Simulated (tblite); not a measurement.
**C5H12N2Si: geometry relaxation (part 1 of 3)**

The run: geometry relaxation of C5H12N2Si. Method and program: GFN2-xTB geometry optimisation, gas phase (tblite 0.8.0).

It belongs to a series of runs on one base structure; here: H on N replaced by nPr.

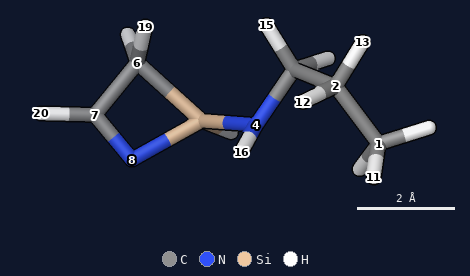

The structure as given in the input (stick view, seen at a tilt; atoms are numbered from 1 in the order of the input). Bond lengths as drawn: C–C 1.43 to 1.51 Å, C–H 1.10 to 1.14 Å, C–N 1.21 to 1.42 Å, C–Si 1.80 Å, H–N 1.03 Å, H–Si 1.49 Å and N–Si 1.69 to 1.75 Å.

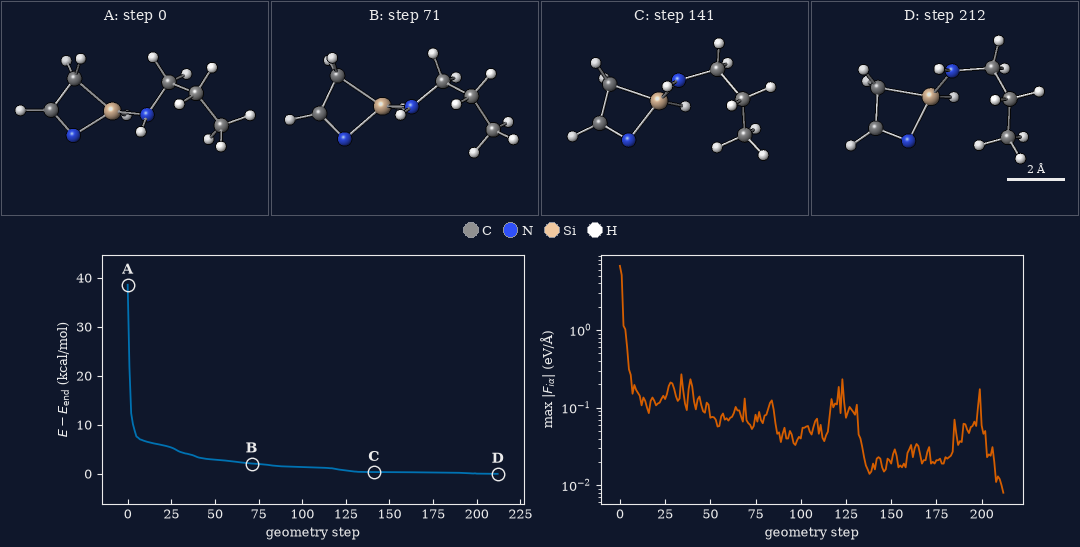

Frames of the relaxation (ball-and-stick view, seen at a tilt) above the curves, on which the letters mark them (steps are counted from 0).

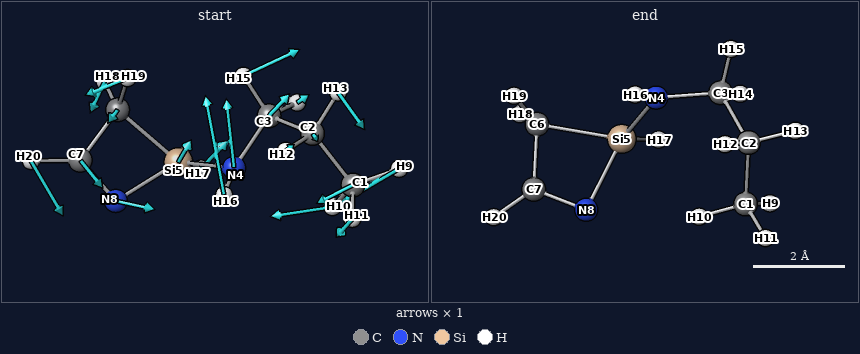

Before (left) and after (right) the relaxation, at one scale (ball-and-stick view, seen at a tilt). The teal arrows give the displacements, at true length. H16 moves most after the best rigid fit: 2.32 Å. Largest moves by element: H 2.32 Å, N 1.61 Å, C 0.97 Å, Si 0.69 Å. Among the contacts that change: Si5–C6 1.798 → 1.925 Å, Si5–N8 1.693 → 1.801 Å, C7–N8 1.207 → 1.276 Å, C6–C7 1.426 → 1.490 Å. Among the angles that change: N4–Si5–N8 111.3° → 121.2°, C6–C7–N8 100.7° → 110.3°, C2–C3–N4 106.0° → 114.0°. The energy falls by 38.6 kcal/mol in 212 geometry steps. The largest force component goes from 6.7 to 0.008 eV/Å. (Atoms are counted from 1 in the order of the input.)

The input that produced these results follows, with the program's output.

The input:
```
{"job": {"kind": "relax", "xc": "GFN2-xTB", "basis": "xTB"}, "charge": 0, "multiplicity": 1}
C      2.992700    -0.360900    -0.076300
C      2.002500    -0.271800     1.063800
C      0.709700     0.396200     0.650800
N      0.177000    -0.398100    -0.401100
Si    -1.347800     0.111200    -1.100500
C     -2.802500     0.146900    -0.043900
C     -3.236100    -1.044800    -0.695500
N     -2.329000    -1.217200    -1.473400
H      3.828400     0.325700     0.102500
H      2.440600    -0.192900    -1.022300
H      3.376100    -1.399900    -0.115300
H      1.779400    -1.352100     1.350000
H      2.413300     0.245700     1.973600
H      0.980600     1.429800     0.290800
H      0.059800     0.506100     1.534800
H      0.331400    -1.418800    -0.332500
H     -1.224800     1.188500    -2.120100
H     -3.460200     1.052900    -0.139600
H     -2.522400     0.040700     1.057700
H     -4.174100    -1.660400    -0.506500
```

The first line tells a small driver script what to run in tblite; the rest is the geometry in Å.

Launch command:
```bash
OMP_NUM_THREADS=1 python <driver script> task.json out
```

Log:
```
step      E/eV     max force
  0    -661.52516    9.366
  1    -662.25219    6.092
  2    -662.66233    1.380
  3    -662.75779    1.345
  4    -662.81619    0.777
  5    -662.86766    0.347
  6    -662.87908    0.300
  7    -662.89298    0.216
  8    -662.89784    0.243
  9    -662.90425    0.201
 10    -662.90945    0.185
 11    -662.91430    0.179
 12    -662.91828    0.145
 13    -662.92226    0.166
 14    -662.92606    0.150
 15    -662.92935    0.110
 16    -662.93209    0.111
 17    -662.93498    0.140
 18    -662.93825    0.176
 19    -662.94160    0.152
 20    -662.94485    0.124
 21    -662.94814    0.138
 22    -662.95182    0.156
 23    -662.95602    0.156
 24    -662.96055    0.179
 25    -662.96557    0.162
 26    -662.97171    0.176
 27    -662.97927    0.231
 28    -662.98808    0.254
 29    -662.99692    0.211
 30    -663.00379    0.178
 31    -663.00878    0.172
 32    -663.01338    0.149
 33    -663.01809    0.191
 34    -663.02028    0.325
 35    -663.02465    0.200
 36    -663.02840    0.135
 37    -663.03216    0.104
 38    -663.03768    0.220
 39    -663.04427    0.266
 40    -663.05090    0.198
 41    -663.05535    0.143
 42    -663.05806    0.116
 43    -663.06030    0.155
 44    -663.06282    0.158
 45    -663.06586    0.132
 46    -663.06779    0.096
 47    -663.06909    0.103
 48    -663.07035    0.124
 49    -663.07187    0.112
 50    -663.07350    0.084
 51    -663.07488    0.090
 52    -663.07592    0.075
 53    -663.07692    0.075
 54    -663.07805    0.073
 55    -663.07960    0.080
 56    -663.08106    0.103
 57    -663.08272    0.092
 58    -663.08439    0.085
 59    -663.08602    0.076
 60    -663.08764    0.076
 61    -663.08953    0.110
 62    -663.09173    0.114
 63    -663.09402    0.093
 64    -663.09605    0.114
 65    -663.09779    0.107
 66    -663.09947    0.096
 67    -663.10140    0.093
 68    -663.10334    0.086
 69    -663.10446    0.160
 70    -663.10611    0.075
 71    -663.10717    0.063
 72    -663.10797    0.063
 73    -663.10865    0.059
 74    -663.10976    0.065
 75    -663.11109    0.091
 76    -663.11251    0.084
 77    -663.11374    0.099
 78    -663.11489    0.080
 79    -663.11643    0.083
 80    -663.11851    0.100
 81    -663.12101    0.116
 82    -663.12320    0.138
 83    -663.12513    0.132
 84    -663.12662    0.124
 85    -663.12864    0.097
 86    -663.13009    0.071
 87    -663.13124    0.054
 88    -663.13189    0.054
 89    -663.13240    0.043
 90    -663.13294    0.048
 91    -663.13350    0.056
 92    -663.13416    0.050
 93    -663.13480    0.054
 94    -663.13525    0.060
 95    -663.13555    0.056
 96    -663.13595    0.046
 97    -663.13645    0.036
 98    -663.13690    0.039
 99    -663.13720    0.044
100    -663.13745    0.042
101    -663.13779    0.055
102    -663.13833    0.057
103    -663.13915    0.071
104    -663.14010    0.064
105    -663.14087    0.056
106    -663.14140    0.047
107    -663.14188    0.059
108    -663.14248    0.070
109    -663.14313    0.075
110    -663.14371    0.064
111    -663.14419    0.067
112    -663.14470    0.054
113    -663.14532    0.046
114    -663.14614    0.054
115    -663.14726    0.067
116    -663.14887    0.088
117    -663.14896    0.152
118    -663.15194    0.110
119    -663.15429    0.122
120    -663.15851    0.117
121    -663.16041    0.213
122    -663.16245    0.093
123    -663.16442    0.263
124    -663.16661    0.145
125    -663.16773    0.079
126    -663.17082    0.096
127    -663.17242    0.110
128    -663.17526    0.096
129    -663.17686    0.091
130    -663.17831    0.106
131    -663.17901    0.128
132    -663.18084    0.051
133    -663.18132    0.049
134    -663.18176    0.036
135    -663.18205    0.032
136    -663.18224    0.023
137    -663.18233    0.020
138    -663.18238    0.019
139    -663.18243    0.018
140    -663.18251    0.022
141    -663.18260    0.020
142    -663.18268    0.022
143    -663.18274    0.024
144    -663.18279    0.023
145    -663.18284    0.017
146    -663.18291    0.017
147    -663.18299    0.021
148    -663.18308    0.025
149    -663.18319    0.026
150    -663.18332    0.026
151    -663.18346    0.026
152    -663.18359    0.030
153    -663.18370    0.024
154    -663.18379    0.019
155    -663.18386    0.019
156    -663.18392    0.018
157    -663.18398    0.019
158    -663.18404    0.020
159    -663.18414    0.029
160    -663.18427    0.030
161    -663.18439    0.034
162    -663.18450    0.025
163    -663.18461    0.032
164    -663.18475    0.036
165    -663.18491    0.033
166    -663.18505    0.026
167    -663.18514    0.023
168    -663.18522    0.025
169    -663.18533    0.023
170    -663.18546    0.030
171    -663.18559    0.034
172    -663.18570    0.022
173    -663.18578    0.024
174    -663.18585    0.021
175    -663.18592    0.024
176    -663.18600    0.026
177    -663.18608    0.023
178    -663.18618    0.021
179    -663.18628    0.022
180    -663.18638    0.024
181    -663.18649    0.030
182    -663.18662    0.033
183    -663.18680    0.030
184    -663.18702    0.027
185    -663.18731    0.076
186    -663.18761    0.050
187    -663.18818    0.043
188    -663.18846    0.048
189    -663.18887    0.044
190    -663.18931    0.064
191    -663.18986    0.065
192    -663.19042    0.056
193    -663.19095    0.050
194    -663.19179    0.066
195    -663.19251    0.059
196    -663.19355    0.093
197    -663.19464    0.081
198    -663.19552    0.114
199    -663.19398    0.231
200    -663.19660    0.059
201    -663.19685    0.050
202    -663.19722    0.058
203    -663.19746    0.026
204    -663.19766    0.026
205    -663.19786    0.028
206    -663.19803    0.031
207    -663.19818    0.025
208    -663.19830    0.015
209    -663.19835    0.014
210    -663.19838    0.013
211    -663.19840    0.012
212    -663.19842    0.009
```

Trajectory as extended XYZ (Å, eV, eV/Å), 24 of the 213 frames kept, from step=0 to step=212:
```
20
Properties=species:S:1:pos:R:3:forces:R:3 step=0 energy=-661.52516
C     2.9927   -0.3609   -0.0763    0.3060  -0.5030  -0.3710
C     2.0025   -0.2718    1.0638    0.1610  -1.0380   1.6990
C     0.7097    0.3962    0.6508    1.0970   0.5830   0.3960
N     0.1770   -0.3981   -0.4011   -1.7680  -0.2850  -1.2420
Si   -1.3478    0.1112   -1.1005    4.2870   1.6820  -1.2230
C    -2.8025    0.1469   -0.0439   -2.5470   4.2320   5.5510
C    -3.2361   -1.0448   -0.6955   -4.4920   0.0180   3.2370
N    -2.3290   -1.2172   -1.4734    2.7130  -5.9340  -6.7190
H     3.8284    0.3257    0.1025   -0.3060  -0.1710  -0.5410
H     2.4406   -0.1929   -1.0223    0.6680   0.1830   0.4850
H     3.3761   -1.3999   -0.1153    0.1170   0.6990  -0.1090
H     1.7794   -1.3521    1.3500   -0.0370   1.2610   0.1040
H     2.4133    0.2457    1.9736   -0.1810  -0.5120  -0.7850
H     0.9806    1.4298    0.2908   -0.5430  -0.8160   0.0680
H     0.0598    0.5061    1.5348   -0.0810  -0.0160  -0.1890
H     0.3314   -1.4188   -0.3325   -0.0670   1.0420   0.1890
H    -1.2248    1.1885   -2.1201    0.0240  -0.4350   0.3750
H    -3.4602    1.0529   -0.1396    0.1370  -0.7580   0.4220
H    -2.5224    0.0407    1.0577   -0.8520   0.1050  -0.8740
H    -4.1741   -1.6604   -0.5065    1.3630   0.6640  -0.4740
20
Properties=species:S:1:pos:R:3:forces:R:3 step=9 energy=-662.90425
C     3.0172   -0.3889   -0.0653   -0.0090   0.0030   0.0270
C     2.0168   -0.3096    1.0968    0.0810   0.0110  -0.0360
C     0.7349    0.3892    0.6531    0.1180  -0.0500   0.0400
N     0.1363   -0.3736   -0.4236    0.0610   0.0040   0.0090
Si   -1.3259    0.0878   -1.1729   -0.0590   0.0910   0.1690
C    -2.8241    0.2235    0.0274   -0.1190   0.0170   0.0440
C    -3.2246   -1.0222   -0.6897   -0.0810  -0.0080   0.0190
N    -2.3495   -1.3245   -1.5688   -0.0270  -0.0510  -0.0920
H     3.8239    0.3330    0.0454   -0.0510  -0.0380   0.0440
H     2.4988   -0.1714   -0.9978    0.0500  -0.0900   0.0220
H     3.4499   -1.3844   -0.1392    0.0540   0.0880   0.0100
H     1.7499   -1.3177    1.4324    0.0370   0.0800  -0.0260
H     2.4467    0.2128    1.9540    0.0020   0.0060  -0.0630
H     0.9515    1.3944    0.2770   -0.0130  -0.0560   0.0400
H     0.0530    0.4903    1.5127    0.0420  -0.0060  -0.0700
H     0.3161   -1.3604   -0.3220   -0.0320  -0.0400  -0.0070
H    -1.1902    1.1715   -2.1262    0.0700   0.0390  -0.1120
H    -3.5326    1.0389   -0.0620   -0.1300   0.0460  -0.0750
H    -2.6421    0.0620    1.0875   -0.0220  -0.0600   0.0590
H    -4.1112   -1.6242   -0.5215    0.0280   0.0140  -0.0040
20
Properties=species:S:1:pos:R:3:forces:R:3 step=18 energy=-662.93825
C     3.0550   -0.3959   -0.0639   -0.0060   0.0090   0.0080
C     2.0474   -0.3140    1.0879    0.0250  -0.0010  -0.0580
C     0.7586    0.3737    0.6440    0.0550  -0.0070   0.0600
N     0.1298   -0.3676   -0.4330    0.0320   0.0040   0.0810
Si   -1.3539    0.1292   -1.1286    0.0450  -0.0130   0.0400
C    -2.8912    0.2371    0.0408   -0.0790  -0.0440   0.0010
C    -3.2527   -1.0090   -0.6974   -0.0810  -0.0560   0.0110
N    -2.3643   -1.2783   -1.5704    0.0380  -0.1350  -0.1060
H     3.8250    0.3636    0.0516   -0.0200  -0.0340  -0.0910
H     2.5364   -0.2312   -1.0066    0.0650  -0.0340   0.0190
H     3.5341   -1.3719   -0.1098    0.0260   0.0780   0.0580
H     1.7904   -1.3164    1.4417    0.0300   0.0310  -0.0130
H     2.4777    0.2352    1.9293   -0.0620  -0.0600  -0.0310
H     0.9715    1.3827    0.2780   -0.0190  -0.0380   0.0050
H     0.0861    0.4651    1.5100    0.0280   0.0350  -0.0020
H     0.2697   -1.3616   -0.3278   -0.0200  -0.0180   0.0210
H    -1.1382    1.1455   -2.1393   -0.0330   0.1320  -0.0140
H    -3.6276    1.0278   -0.0755    0.0240   0.0440   0.0110
H    -2.7387    0.0519    1.1037   -0.0300   0.0740   0.0170
H    -4.1202   -1.6393   -0.5377   -0.0180   0.0340  -0.0180
20
Properties=species:S:1:pos:R:3:forces:R:3 step=28 energy=-662.98808
C     3.1498   -0.3956   -0.0801   -0.0390  -0.0130   0.0380
C     2.1147   -0.3239    1.0532   -0.0200  -0.0130  -0.1000
C     0.7997    0.3540    0.6502    0.0870   0.0500   0.0540
N     0.0688   -0.3905   -0.3618    0.1380   0.0670   0.1510
Si   -1.4035    0.1516   -1.0572    0.2110  -0.1370   0.0380
C    -3.0072    0.2408    0.0140   -0.1590  -0.0330   0.0540
C    -3.3184   -1.0139   -0.7358   -0.0740   0.0280  -0.0050
N    -2.3763   -1.2757   -1.5522    0.1230  -0.0270  -0.1400
H     3.8233    0.4634   -0.0733   -0.2050  -0.0370   0.0130
H     2.6523   -0.4355   -1.0513    0.0210  -0.0290   0.1850
H     3.7620   -1.2917    0.0302   -0.0450   0.1020  -0.0290
H     1.8772   -1.3370    1.3920    0.0030   0.0220  -0.0490
H     2.5239    0.2135    1.9173   -0.0050  -0.0720  -0.1780
H     0.9988    1.3561    0.2618   -0.0050  -0.0280  -0.0950
H     0.1964    0.4824    1.5643   -0.0060  -0.0470  -0.0670
H     0.1815   -1.3887   -0.2454   -0.0400   0.0680   0.0160
H    -1.1803    1.2402   -2.0014   -0.0190  -0.0400   0.0540
H    -3.7263    1.0327   -0.1749   -0.0380   0.0570  -0.0140
H    -2.9446    0.0912    1.0898    0.0050  -0.0080   0.0480
H    -4.1970   -1.6468   -0.6426    0.0680   0.0880   0.0270
```

Time and hardware: the GFN2-xTB geometry optimisation behind this (20 atoms in its input) took 1.8 s of wall time on one thread of Arm Neoverse V1, with a peak memory of 0.18 GiB. The host was shared with other jobs, which can slow a run.
